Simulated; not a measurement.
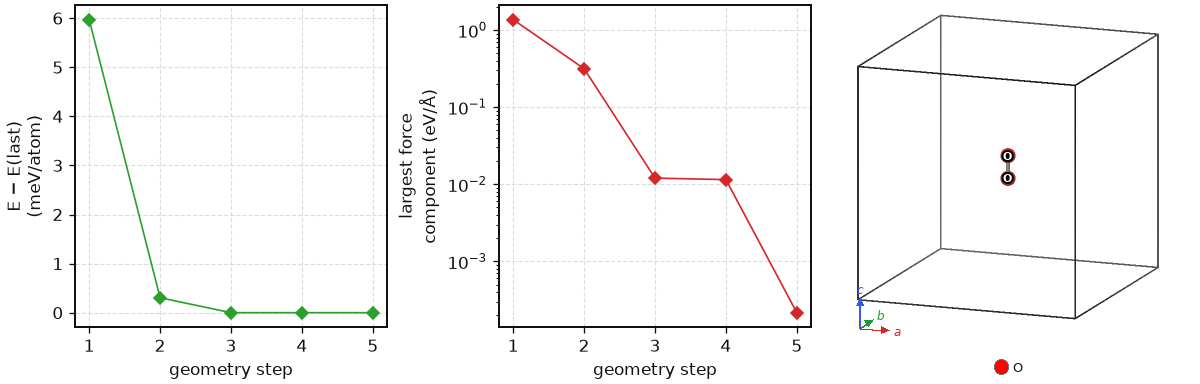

(Drawn from a calculation with the program.)

Beside the plot: the structure at the start.

History of a geometry optimisation. Only the atoms move.

```
crystal:
  lattice:
    - [12.0, 0.0, 0.0]
    - [0.0, 12.2, 0.0]
    - [0.0, 0.0, 12.4]
  atoms:
    - { symbol: O, position: [0.5, 0.5, 0.4512903226], spin: 1.0 }
    - { symbol: O, position: [0.5, 0.5, 0.5487096774], spin: 1.0 }
basis:
  ecutwfc: 600
  ecutrho_ratio: 5
kpoints:
  mp_grid: { grid: [1, 1, 1] }
hamiltonian:
  xc: hse06
scf:
  occupations: { method: gaussian, width: 0.01 }
output:
  forces: true
  stress: true
  eigenvalues: true
  populations: true
magnetization:
  spin_polarized: true
relax:
  f_tol: 0.01
  max_steps: 40
```

### How did it end, and what did it gain?

The optimisation met its thresholds at geometry 5, counting the start as the first. The energy fell by about 6 meV/atom from the first step to the last. The largest force component goes from about 1.4 eV/Å at the start to 2.2 × 10⁻⁴ eV/Å at the end.

The HSE06 relaxation behind this (2 atoms in its input) needed 89 s of wall time on 4 threads (processor not recorded). The program was a development build.
